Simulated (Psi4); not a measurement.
# C2H4Cl2 (1,2-dichloroethane) at BP86/6-31G(d) (Cholesky decomposition, spherical functions, cholesky tolerance 0.001, sweep point 6)

Aim: the vertical ionisation energy of C2H4Cl2 (1,2-dichloroethane) at BP86/6-31G* (Cholesky decomposition, spherical functions, cholesky tolerance 0.001, sweep point 6), from 2 runs. The job is set up through a Python script.

The results are computed with Psi4 1.11.

### 1 The molecule

C2H4Cl2: 8 atoms, total charge 0, spin state singlet. As SMILES, `ClCCCl`. The coordinates come from a PBE0-D4/def2-TZVP relaxation. This is one conformer, not always the lowest.

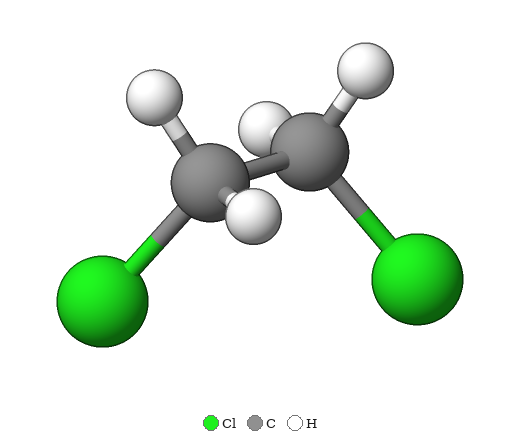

The structure, seen from a chosen angle (chlorine green, carbon grey, hydrogen white).

### 2 The energy at BP86/6-31G(d) (Cholesky decomposition, spherical functions, cholesky tolerance 0.001, sweep point 6)

File job.py:

```python
import psi4

psi4.set_memory(1600000000)
psi4.set_num_threads(1)
psi4.set_output_file('run.log', False)

geom = psi4.geometry("""
Cl    -2.043530     0.146710    -0.469250
C     -0.462920     0.562090     0.226000
C      0.627600    -0.371560    -0.222240
Cl     0.432340    -2.010930     0.432390
H     -0.226170     1.575680    -0.101920
H     -0.570340     0.551100     1.309740
H      1.589520     0.001780     0.133100
H      0.653500    -0.454880    -1.307840
units angstrom
symmetry c1
""")

psi4.set_options({
    'basis': '6-31G*',
    'puream': True,
    'scf_type': 'cd',
    'dft_radial_points': 99,
    'dft_spherical_points': 590,
    'cholesky_tolerance': 0.001,
})

result = psi4.energy('BP86')
print(f'total energy {result:.8f} hartree = {result * 27.211386:.5f} eV')
```

Command:

```
$ python job.py
```

run.log:

```text
[...]
  Running in c1 symmetry.
[...]
  Nuclear repulsion =  203.328104676692249
[...]
  Multiplicity = 1
[...]
  Nalpha       = 25
  Nbeta        = 25
[...]
    Number of basis functions: 72
[...]
   @RKS iter   1:  -998.85431865942564    1.35268e-02   8.78415e-03 DIIS/ADIIS
[...]
   @RKS iter   8:  -999.07172782959287   -2.42754e-08   3.74466e-07 DIIS
[...]
    Orbital Energies [Eh]
    ---------------------
    Doubly Occupied:
       1A   -100.717017     2A   -100.716985     3A     -9.981677
       4A     -9.981618     5A     -9.180765     6A     -9.180706
       7A     -7.006201     8A     -7.006177     9A     -6.994300
      10A     -6.994276    11A     -6.994037    12A     -6.994012
      13A     -0.821579    14A     -0.774909    15A     -0.669853
      16A     -0.568943    17A     -0.453075    18A     -0.444952
      19A     -0.405390    20A     -0.370075    21A     -0.365715
      22A     -0.276184    23A     -0.270592    24A     -0.263808
      25A     -0.260860
[...]
  @RKS Final Energy:  -999.07172782959287
   => Energetics <=
    Nuclear Repulsion Energy =            203.3281046766922486
    One-Electron Energy =               -1780.4202700095845557
    Two-Electron Energy =                 646.9760785853925427
    DFT Exchange-Correlation Energy =     -68.9556410820930239
    Empirical Dispersion Energy =           0.0000000000000000
    VV10 Nonlocal Energy =                  0.0000000000000000
    Total Energy =                       -999.0717278295928736
[...]
 Multipole Moments:
 ------------------------------------------------------------------------------------
     Multipole            Electronic (a.u.)      Nuclear  (a.u.)        Total (a.u.)
 ------------------------------------------------------------------------------------
 L = 1.  Multiply by 2.5417464519 to convert [e a0] to [Debye]
 Dipole X            :         -3.1402066            3.8673445            0.7271379
 Dipole Y            :         -3.6328884            4.4746982            0.8418098
 Dipole Z            :         -0.0714262            0.0884654            0.0170392
 Magnitude           :                                                    1.1125033
[...]
```

On the terminal:

```text
total energy -999.07172783 hartree = -27186.12643 eV
```

It took 8.7 s on 1 thread of Intel Xeon Platinum 8488C (Sapphire Rapids), shared host; peak memory 1 GiB.

### 3 The doublet cation, same level

File c2h4cl2.py:

```python
import psi4

psi4.set_memory('1600 MB')
psi4.set_num_threads(1)
psi4.set_output_file('run.log', False)

geom = psi4.geometry("""
1 2
Cl    -2.043530     0.146710    -0.469250
C     -0.462920     0.562090     0.226000
C      0.627600    -0.371560    -0.222240
Cl     0.432340    -2.010930     0.432390
H     -0.226170     1.575680    -0.101920
H     -0.570340     0.551100     1.309740
H      1.589520     0.001780     0.133100
H      0.653500    -0.454880    -1.307840
symmetry c1
""")

psi4.set_options({
    'basis': '6-31G*',
    'reference': 'uks',
    'puream': True,
    'scf_type': 'cd',
    'dft_radial_points': 99,
    'dft_spherical_points': 590,
    'cholesky_tolerance': 0.001,
    'maxiter': 100,
})

e_tot, wfn = psi4.energy("BP86", molecule=geom, return_wfn=True)
print('E =', round(e_tot, 9))
```

Command:

```
$ python c2h4cl2.py
```

run.log:

```text
[...]
  Running in c1 symmetry.
[...]
  Nuclear repulsion =  203.328104676692249
[...]
  Multiplicity = 2
[...]
  Nalpha       = 25
  Nbeta        = 24
[...]
    Number of basis functions: 72
[...]
   @UKS iter   1:  -998.49812365610626    3.69722e-01   8.48865e-03 DIIS/ADIIS
[...]
   @UKS iter  19:  -998.69259011442978   -2.29508e-08   3.90942e-07 DIIS
[...]
   @S^2 Observed:                7.509734767E-01
[...]
    Orbital Energies [Eh]
    ---------------------
    Alpha Occupied:
       1A   -100.990552     2A   -100.990531     3A    -10.203215
       4A    -10.203157     5A     -9.452354     6A     -9.452296
       7A     -7.275796     8A     -7.275775     9A     -7.272945
      10A     -7.272921    11A     -7.262816    12A     -7.262795
      13A     -1.068378    14A     -1.032129    15A     -0.907442
      16A     -0.795139    17A     -0.680391    18A     -0.673629
      19A     -0.635717    20A     -0.603402    21A     -0.600752
      22A     -0.527229    23A     -0.525571    24A     -0.520707
      25A     -0.504410
    Alpha Virtual:
[...]
  @UKS Final Energy:  -998.69259011442978
   => Energetics <=
    Nuclear Repulsion Energy =            203.3281046766922486
    One-Electron Energy =               -1767.9753899697884663
    Two-Electron Energy =                 634.5563277505405040
    DFT Exchange-Correlation Energy =     -68.6016325718740489
    Empirical Dispersion Energy =           0.0000000000000000
    VV10 Nonlocal Energy =                  0.0000000000000000
    Total Energy =                       -998.6925901144297768
[...]
 Multipole Moments:
 ------------------------------------------------------------------------------------
     Multipole            Electronic (a.u.)      Nuclear  (a.u.)        Total (a.u.)
 ------------------------------------------------------------------------------------
 L = 1.  Multiply by 2.5417464519 to convert [e a0] to [Debye]
 Dipole X            :         -3.1244900            3.8673445            0.7428545
 Dipole Y            :         -3.6143847            4.4746982            0.8603134
 Dipole Z            :         -0.0712404            0.0884654            0.0172250
 Magnitude           :                                                    1.1367799
[...]
```

On the terminal:

```text
E = -998.692590114
```

Run time: 20 s. Hardware: 1 thread of Intel Xeon Platinum 8488C (Sapphire Rapids), shared host; peak memory 1 GiB.

### 4 What came out

Level: BP86/6-31G* (Cholesky decomposition, spherical functions, cholesky tolerance 0.001, sweep point 6).

| quantity | value |
| --- | --- |
| singlet C2H4Cl2: total energy | -999.07173 Eh |
| singlet C2H4Cl2: dipole moment | 2.83 D |
| singlet C2H4Cl2: HOMO energy | -7.10 eV |
| singlet C2H4Cl2: LUMO energy | -0.52 eV |
| singlet C2H4Cl2: HOMO–LUMO gap | 6.57 eV |
| doublet cation: total energy | -998.69259 Eh |
| doublet cation: HOMO energy (highest over α and β) | -13.56 eV |
| doublet cation: LUMO energy (lowest over α and β) | -13.52 eV |
| doublet cation: ⟨S²⟩ | 0.751 |
| vertical ionisation energy (to the doublet cation) | 10.317 eV |

**Reading.** Removing an electron at fixed nuclei costs 10.32 eV (238 kcal/mol). −ε(HOMO) before ionisation, 7.10 eV, is 3.22 eV below this ionisation energy.
